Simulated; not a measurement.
# Electronic density of states of amorphous SiO₂

Amorphous SiO₂. The cell has 96 atoms. It was melted and quenched with a classical force field, then relaxed with the functional used here. Computed with PBE (a plane-wave cutoff of 420 eV and the Γ point alone). The curves show what each element contributes.

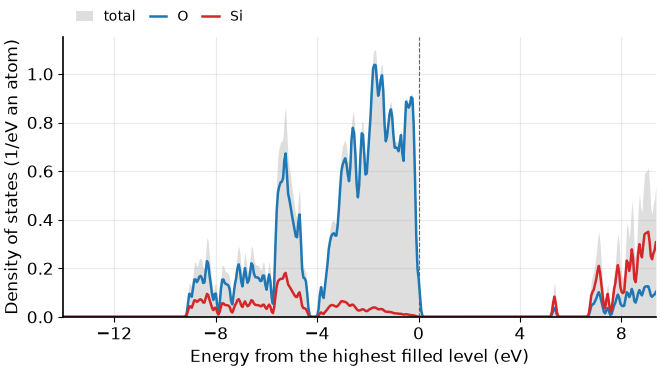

Filled and empty levels are 5.4 eV apart. Only the Γ point was run; other k-points may narrow this a little. The uppermost 1.5 eV of filled states are almost all O p. The coloured curves come from projections on atomic orbitals, which miss part of the empty states. The lone peak at 5.4 eV is a single level: the Γ point catches only the bottom of that band, and more k-points would fill the empty stretch above it. Gaps from PBE are as a rule too small. This cell is one sample of the disorder; single levels at the edges of the gap, and with them its width, differ from sample to sample.

Run time: 25 s on 4 threads of Arm Neoverse V1, shared host (SCF and DOS, PBE, SiO2, 96 atoms, k-mesh 1×1×1, cutoff 420 eV).
